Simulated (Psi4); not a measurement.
## Run report: SiNH4F (charge +1), single-point calculation

SiNH4F, charge +1, multiplicity 2, computed with PBE/6-31G**, UKS, dispersion D3(BJ) (Psi4 1.11).

The run did not end well. The geometry was optimised with PBE/6-31G**.

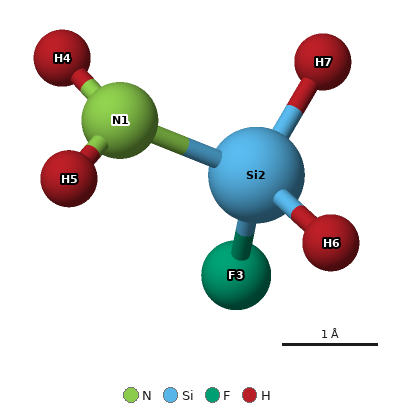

**Figure 1.** The structure (ball-and-stick view, seen at a tilt; atoms are numbered from 1 in the order of the input).

The input (fh4nsi.py)
```python
import psi4

psi4.set_memory(1600000000)
psi4.set_num_threads(1)
psi4.core.set_output_file('run.log', False)

m = psi4.geometry("""
1 2
N     -1.41410663     0.76233064    -1.29429421
Si     1.05713358    -0.16471987     0.60952927
F      1.05055733    -3.12487569     1.47364434
H     -1.49575224     0.18495316    -3.12804854
H     -3.17771810     0.96831267    -0.55326457
H      0.88970952     1.37910512     2.96810590
H      3.43070518     0.24831757    -0.86301146
units bohr
symmetry c1
""")

options = {'reference': 'uks', 'd_convergence': 1e-06, 'maxiter': 100, 'mom_start': 5}
psi4.set_options(options)

energy_value = psi4.energy('pbe-d3(bj)/6-31G**')
print(f'pbe-d3(bj)/6-31G** energy: {energy_value:.10f} Eh')
```

Hardware: 1 thread of Intel Xeon @ 2.90GHz (Ice Lake), 16 GiB of memory available, shared host.

Command:
```bash
python fh4nsi.py
```

Log
```
=> Loading Basis Set <=

    Name: 6-31G**
    Role: ORBITAL
    Keyword: BASIS

   => PBE-D3(BJ): Empirical Dispersion <=

        s6 =       1.000000
        s8 =       0.787500
        a1 =       0.428900
        a2 =       4.440700

         ---------------------------------------------------------
                                   SCF
                              UKS Reference
                        1 Threads,   1525 MiB Core
         ---------------------------------------------------------

  ==> Geometry <==

    Molecular point group: c1
    Full point group: C1

    Geometry (in Bohr), charge = 1, multiplicity = 2:

       Center              X                  Y                   Z               Mass
    ------------   -----------------  -----------------  -----------------  -----------------
         N           -1.865986893607     1.539115966699    -1.684035943407    14.003074004430
         SI           0.605253316393     0.612065456699     0.219787536593    27.976926534650
         F            0.598677066393    -2.348090363301     1.083902606593    18.998403162730
         H           -1.947632503607     0.961738486699    -3.517790273407     1.007825032230
         H           -3.629598363607     1.745097996699    -0.943006303407     1.007825032230
         H            0.437829256393     2.155890446699     2.578364166593     1.007825032230
         H            2.978824916393     1.025102896699    -1.252753193407     1.007825032230

  Running in c1 symmetry.

  Rotational constants: A =      0.78186  B =      0.21922  C =      0.18880 [cm^-1]
  Rotational constants: A =  23439.63266  B =   6572.15395  C =   5659.95378 [MHz]
  Nuclear repulsion =  116.813639027610293

  Charge       = 1
  Multiplicity = 2
  Electrons    = 33
  Nalpha       = 17
  Nbeta        = 16

  ==> Algorithm <==

  SCF Algorithm Type is DF.
  DIIS enabled.
  MOM enabled.
  Fractional occupation disabled.
  Guess Type is SAD.
  Energy threshold   = 1.00e-06
  Density threshold  = 1.00e-06
  Integral threshold = 1.00e-12

  ==> Primary Basis <==

  Basis Set: 6-31G**
    Blend: 6-31G**
    Number of shells: 32
    Number of basis functions: 69
    Number of Cartesian functions: 69
    Spherical Harmonics?: false
    Max angular momentum: 2

  ==> DFT Potential <==

   => LibXC <=

    Version 7.1.2

   => Composite Functional: PBE-D3BJ2B <=

    PBE GGA Exchange-Correlation Functional

    Deriv               =              1
    GGA                 =           TRUE
    Meta                =          FALSE

    Exchange Hybrid     =          FALSE
    MP2 Hybrid          =          FALSE

   => Exchange Functionals <=

    1.0000     XC_GGA_X_PBE

   => Correlation Functionals <=

    1.0000     XC_GGA_C_PBE

   => LibXC Density Thresholds  <==

    XC_GGA_C_PBE:  1.00E-12
    XC_GGA_X_PBE:  1.00E-15

   => Molecular Quadrature <=

    Radial Scheme          =       TREUTLER
    Pruning Scheme         =           NONE
    Nuclear Scheme         =       TREUTLER

    Blocking Scheme        =         OCTREE
    BS radius alpha        =              1
    Pruning alpha          =              1
    Radial Points          =             75
    Spherical Points       =            302
    Total Points           =         152297
    Total Blocks           =           1195
    Max Points             =            256
    Max Functions          =             69
    Weights Tolerance      =       1.00E-15

   => Loading Basis Set <=

    Name: (6-31G** AUX)
    Role: JKFIT
    Keyword: DF_BASIS_SCF

  ==> Integral Setup <==

  DFHelper Memory: AOs need 0.016 GiB; user supplied 0.865 GiB.
  SCF_SUBTYPE=INCORE selected. In-core MEM_DF algorithm will be used.
  Using in-core AOs.

  ==> MemDFJK: Density-Fitted J/K Matrices <==

    J tasked:                   Yes
    K tasked:                    No
    wK tasked:                   No
    Memory [MiB]:               885
    Algorithm:                 Core
    Schwarz Cutoff:           1E-12
    Mask sparsity (%):       0.5461
    Fitting Condition:        1E-10

   => Auxiliary Basis Set <=

  Basis Set: (6-31G** AUX)
    Blend: CC-PVDZ-JKFIT
    Number of shells: 120
    Number of basis functions: 392
    Number of Cartesian functions: 392
    Spherical Harmonics?: false
    Max angular momentum: 3

  Cached 100.0% of DFT collocation blocks in 0.253 [GiB].

  Minimum eigenvalue in the overlap matrix is 7.1701183047E-03.
  Reciprocal condition number of the overlap matrix is 1.2031504134E-03.
    Using symmetric orthogonalization.

  ==> Pre-Iterations <==

  SCF Guess: Superposition of Atomic Densities via on-the-fly atomic UHF (no occupation information).

   -------------------------
    Irrep   Nso     Nmo
   -------------------------
     A         69      69
   -------------------------
    Total      69      69
   -------------------------

  ==> Iterations <==

                           Total Energy        Delta E     RMS |[F,P]|

   @DF-UKS iter SAD:  -445.76077193666868   -4.45761e+02   0.00000e+00
   @DF-UKS iter   1:  -445.54109116723299    2.19681e-01   1.17779e-02 ADIIS/DIIS
   @DF-UKS iter   2:  -444.12139211921453    1.41970e+00   2.31245e-02 ADIIS/DIIS
   @DF-UKS iter   3:  -445.71420407419436   -1.59281e+00   7.02635e-03 ADIIS/DIIS
   @DF-UKS iter   4:  -445.73158891380353   -1.73848e-02   7.55697e-03 ADIIS/DIIS
   @DF-UKS iter   5:  -445.81769266940131   -8.61038e-02   3.72462e-03 ADIIS/DIIS/MOM
   @DF-UKS iter   6:  -445.75626251328504    6.14302e-02   4.73276e-03 ADIIS/DIIS/MOM
   @DF-UKS iter   7:  -445.76326447086990   -7.00196e-03   4.73609e-03 ADIIS/DIIS/MOM
   @DF-UKS iter   8:  -445.77035472412547   -7.09025e-03   4.39726e-03 ADIIS/DIIS/MOM
   @DF-UKS iter   9:  -445.78749145738260   -1.71367e-02   3.55514e-03 ADIIS/DIIS/MOM
[... 81 lines of further cycles ...]
   @DF-UKS iter  91:  -439.82330680543544   -5.21394e+00   1.34834e-02 ADIIS/DIIS/MOM
   @DF-UKS iter  92:  -434.83100725858804    4.99230e+00   1.38743e-02 ADIIS/DIIS/MOM
   @DF-UKS iter  93:  -439.55957096514351   -4.72856e+00   1.19383e-02 ADIIS/DIIS/MOM
   @DF-UKS iter  94:  -434.61809676028884    4.94147e+00   1.34394e-02 ADIIS/DIIS/MOM
   @DF-UKS iter  95:  -434.58761333220588    3.04834e-02   1.22175e-02 ADIIS/DIIS/MOM
   @DF-UKS iter  96:  -434.59849323746653   -1.08799e-02   1.14340e-02 ADIIS/DIIS/MOM
   @DF-UKS iter  97:  -434.67637533789616   -7.78821e-02   9.46638e-03 ADIIS/DIIS/MOM
   @DF-UKS iter  98:  -434.76786757089712   -9.14922e-02   7.19115e-03 ADIIS/DIIS/MOM
   @DF-UKS iter  99:  -434.83221249499729   -6.43449e-02   5.82884e-03 ADIIS/DIIS/MOM
   @DF-UKS iter 100:  -434.86701628631437   -3.48038e-02   4.96735e-03 ADIIS/DIIS/MOM

PsiException: Could not converge SCF iterations in 100 iterations.

  Failed to converge.
```

Standard output
```
Traceback (most recent call last):
  [frames left out]
psi4.driver.p4util.exceptions.SCFConvergenceError: Could not converge SCF iterations in 100 iterations.
```

What the run reported

| quantity | value |
| --- | --- |
| outcome | not converged |
| wall time | 55 s |
| peak memory | 0.48 GiB |

Diagnosis

The run did not converge: “psi4.driver.p4util.exceptions.SCFConvergenceError: Could not converge SCF iterations in 100 iterations.” Its last values are not results. The record of the run, not the program, notes: occupations held by overlap or a lasting level shift; may not be the lowest state.
